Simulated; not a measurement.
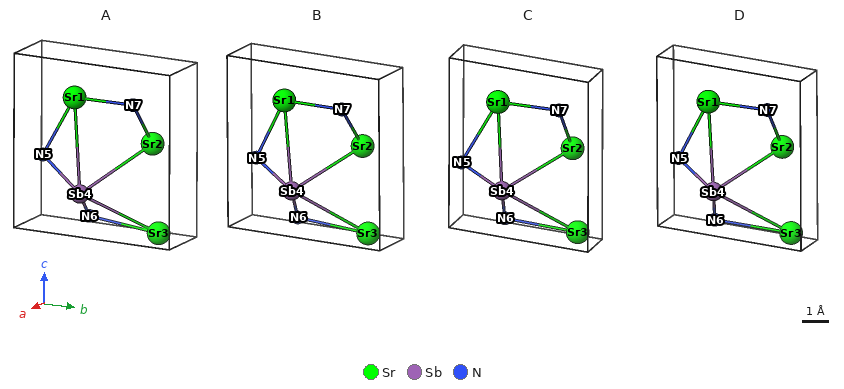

4 geometries from one relaxation of crystalline Sr$_{3}$SbN$_{3}$ (built on the In3AsSe3-8 type type), in shuffled order. The picture is a ball-and-stick view of the cell of the calculation, reduced to other axes, seen slightly off an axis. Lengths and directions refer to the drawn axes.

Case: shaken.

Method: DFT, PBEsol, plane waves, PAW. (plane-wave cutoff 420 eV; k-point mesh 6 × 6 × 4; occupations fermi dirac; smearing width 0.05 eV; no spin polarisation; cell and atoms relaxed; force threshold 0.01 eV/Å; at most 120 steps)

Put them in the order of the run, from the start to the converged end.

Answer. A, B, D, C. They are steps 0, 3, 5, 18, at +222 meV per atom, +129 meV per atom, +46.5 meV per atom relative to the last. The atom that moves furthest relative to the cell is N5 (0.73 Å roughly along [3 −1 −1]). By element the largest moves are N 0.73 Å, Sr 0.52 Å, Sb 0.30 Å. The volume changes by −8.0 %, with a 3.544 → 3.539 Å (−0.1 %), b 6.241 → 5.658 Å (−9.3 %), c 6.994 → 6.818 Å (−2.5 %), α 97.9° → 98.5°, β 90.6° → 90.0°, γ 106.5° → 90.0°. Near-neighbour distances that change, for instance: Sr2–N5 4.176 → 2.586 Å, Sr3–N5 4.513 → 3.000 Å, Sr1–Sr2 4.891 → 3.590 Å, Sr3–N6 3.502 → 2.690 Å. New bonds form, among them: Sr1–N7 (3.94 → 3.19 Å), Sr2–N5 (4.18 → 2.59 Å), Sr3–N6 (3.50 → 2.69 Å). Among the angles between lasting bonds that change: N5–Sr2–N7 118.3° → 151.6°, Sr2–N5–Sb4 168.3° → 136.2°, N5–Sr2–N7 116.7° → 85.3°. The space group (tolerance 0.01 Å) goes from P1 (No. 1) to Pm (No. 6). Over 16 accepted moves (18 points after the start) the energy falls by 222 meV per atom. The largest force component goes from 3.2 to 0.0098 eV/Å. The pressure goes from −0.60 to 0.01 GPa. At 2 points the geometry stayed and the basis and grid were re-selected for the new cell (energy shift of 4.1 meV per atom at most each time).

Time and hardware: the PBEsol relaxation behind this (7 atoms in its input) took 83 s (wall time) on 4 threads of Intel Xeon Platinum 8559C (Emerald Rapids), with a peak memory of 0.74 GiB. Launch command: `dft run input.yaml --threads 4 --pin off --max-ram 4608MiB --backend cpu --events-out ev --progress --plain --runs-dir out`. The host was shared, and the program was a development build.
